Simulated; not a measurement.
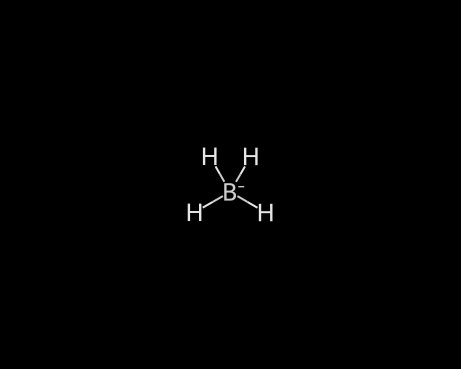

(Drawn from a calculation with the program.)

Skeletal drawing of a molecule. The species has charge −1 and is a spin singlet.

> Transcribe the drawing into SMILES.

[BH4-]

> What is the molecular formula?

BH4, charge -1.

> An optimisation with PBE0-D4/def2-TZVPD gave a structure of which point group?

Td.

Time and hardware: the PBE0-D4/def2-TZVPD relaxation behind this (5 atoms in its input) took 1 s (wall time) on 2 threads (processor not recorded). The program was a development build.
